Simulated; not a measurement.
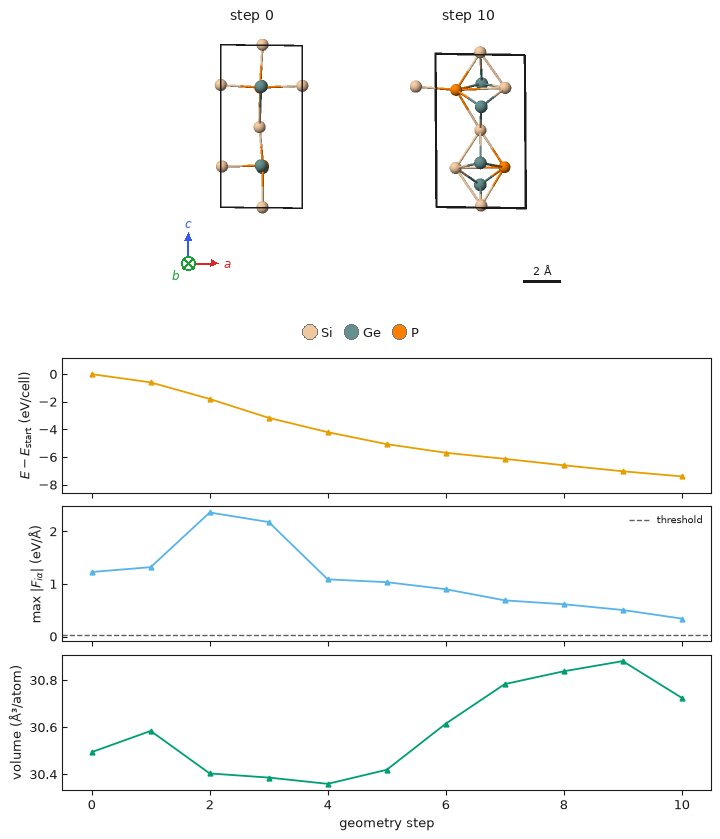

First and last geometry of a relaxation of solid Si₂Ge₂P (a generated structure, set up in P1) (coarse preliminary run), with the history of the run. Style: ball-and-stick. Shown: the cell of the calculation, along the b axis.

Method: DFT PBE, scalar-relativistic, plane waves, PAW.

The input:
```yaml
crystal:
  lattice:
    - [-0.0235371261, 4.5277426928, -0.0138270028]
    - [0.0277555611, -0.0227403785, 7.4609643273]
    - [9.027446352, -0.0470742521, 0.0337528437]
  atoms:
    - { symbol: Si, position: [0.5117618837, 0.4967022998, 0.0023843956] }
    - { symbol: Si, position: [0.475745348, 0.4963849401, 0.496339558] }
    - { symbol: Si, position: [0.0146969904, 0.4954703577, 0.251504432] }
    - { symbol: Si, position: [-5.446e-05, 0.5086097043, 0.7528964727] }
    - { symbol: Ge, position: [0.4938979192, 0.1806699459, 0.2591313722] }
    - { symbol: Ge, position: [0.493378733, 0.1862907921, 0.7447105362] }
    - { symbol: Ge, position: [0.5111673588, 0.819318335, 0.2463940623] }
    - { symbol: Ge, position: [0.5007286985, 0.8268718298, 0.7477461592] }
    - { symbol: P, position: [0.5166797023, 0.50140693, 0.2593209516] }
    - { symbol: P, position: [0.4819978261, 0.4882748654, 0.7395720602] }
basis:
  ecutwfc: 420
kpoints:
  mp_grid: { grid: [6, 4, 4] }
hamiltonian:
  xc: pbe
scf:
  occupations: { method: gaussian, width: 0.2 }
  lower_state_search: "off"
output:
  forces: true
  stress: true
  eigenvalues: true
relax:
  adjacent_minimum: "off"
  f_tol: 0.025
  max_steps: 60
  cell: { stress_tol: 0.25 }
```

Launched with:
```bash
dft run input.yaml --threads 1 --pin off --max-ram 2560MiB --backend cpu --events-out ev --progress --plain --runs-dir out
```

**Did the run converge, and what did it change?**

The run was cut off at its time limit before the relaxation converged, so the last structure is only a point on the way. The largest move relative to the cell is that of P10, 1.28 Å roughly along −a. Largest moves by element: P 1.28 Å, Si 1.17 Å, Ge 0.89 Å. The drawn cell changes as follows: a 4.528 → 4.966 Å (+9.7 %), b 7.461 → 7.275 Å (−2.5 %), c 9.028 → 8.509 Å (−5.7 %), α 89.6° → 88.9°, β 90.6° → 91.2°, γ 90.4° → 90.9°; the volume changes by +0.8 %. Near-neighbour distances that change, for instance: Si4–Ge6 3.314 → 2.471 Å, Si4–Ge8 3.288 → 2.503 Å, Si3–Ge7 3.291 → 2.505 Å, Si1–Si4 3.173 → 2.417 Å. Among the angles between lasting bonds that change: Ge6–P10–Ge8 175.7° → 110.1°, Ge5–P9–Ge7 175.8° → 112.0°, Si1–P10–Si2 176.0° → 116.6°. The space group stays P1 (No. 1). After 10 geometry steps the energy has fallen by 7.396 eV per cell of the calculation. The largest force component goes from 1.2 to 0.34 eV/Å. Pressure: 0.96 GPa at the start and −0.12 GPa at the end. The run took 9.6 min on 1 thread of Intel(R) Xeon(R) Platinum 8488C (Sapphire Rapids), with other jobs on the host, peak memory 0.87 GiB.

```json
{"step": "0", "E − E(0), meV/atom": "0.00", "largest force component, eV/Å": "1.2281", "pressure, GPa": "0.96", "volume, Å³/atom": "30.494"}
{"step": "1", "E − E(0), meV/atom": "-59.78", "largest force component, eV/Å": "1.3198", "pressure, GPa": "0.42", "volume, Å³/atom": "30.584"}
{"step": "2", "E − E(0), meV/atom": "-179.72", "largest force component, eV/Å": "2.3597", "pressure, GPa": "0.03", "volume, Å³/atom": "30.404"}
{"step": "3", "E − E(0), meV/atom": "-316.29", "largest force component, eV/Å": "2.1784", "pressure, GPa": "-0.14", "volume, Å³/atom": "30.386"}
{"step": "4", "E − E(0), meV/atom": "-419.81", "largest force component, eV/Å": "1.0882", "pressure, GPa": "0.26", "volume, Å³/atom": "30.360"}
{"step": "5", "E − E(0), meV/atom": "-506.35", "largest force component, eV/Å": "1.0340", "pressure, GPa": "0.54", "volume, Å³/atom": "30.419"}
{"step": "6", "E − E(0), meV/atom": "-568.73", "largest force component, eV/Å": "0.9005", "pressure, GPa": "0.70", "volume, Å³/atom": "30.615"}
{"step": "7", "E − E(0), meV/atom": "-612.70", "largest force component, eV/Å": "0.6884", "pressure, GPa": "0.59", "volume, Å³/atom": "30.783"}
{"step": "8", "E − E(0), meV/atom": "-659.35", "largest force component, eV/Å": "0.6144", "pressure, GPa": "0.46", "volume, Å³/atom": "30.838"}
{"step": "9", "E − E(0), meV/atom": "-702.65", "largest force component, eV/Å": "0.5050", "pressure, GPa": "-0.07", "volume, Å³/atom": "30.881"}
{"step": "10", "E − E(0), meV/atom": "-739.61", "largest force component, eV/Å": "0.3414", "pressure, GPa": "-0.12", "volume, Å³/atom": "30.725"}
```

Limits of the set-up: layers or molecules are held without a dispersion correction, so their spacing is unreliable.
